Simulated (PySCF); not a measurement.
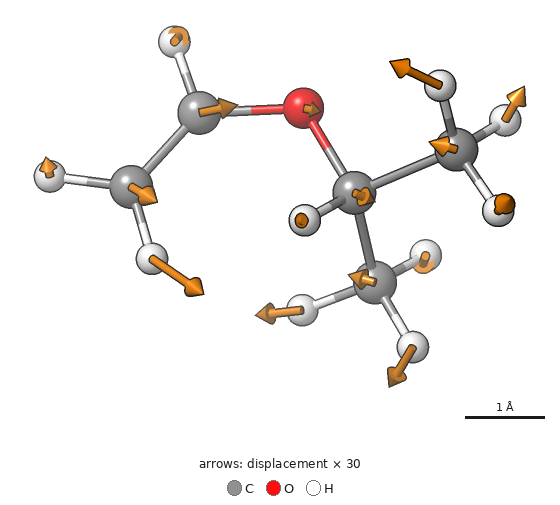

A relaxation of C₅H₁₀O. The starting structure is drawn; orange arrows show the displacements, 30 times their true length. The two geometries are superimposed by the best rigid fit.

Style: ball-and-stick. Shown at a tilt.

The start comes from GFN2-xTB.

These are results of PySCF 2.14.0, density-fitted response routines, PBE0-D3(BJ)/def2-SVP geometry optimisation, gas phase, not measurements. 

> Which element moves most?

Hydrogen: up to 0.037 Å, against 0.018 Å for carbon.

> Describe the change and its energy.

The energy falls by 4.52 kJ/mol in 3 geometry steps. Largest force component: 0.88 eV/Å at the start, 0.018 eV/Å at the end. The atom that moves furthest after the best rigid fit is an H atom (0.037 Å). By element the largest moves are H 0.037 Å, C 0.018 Å, O 0.008 Å. Among the contacts that change: C–H 1.075 → 1.091 Å, C–C 1.324 → 1.339 Å, C–H 1.086 → 1.100 Å, C–C 1.526 → 1.514 Å. The run took roughly 30 core-seconds on a shared host.
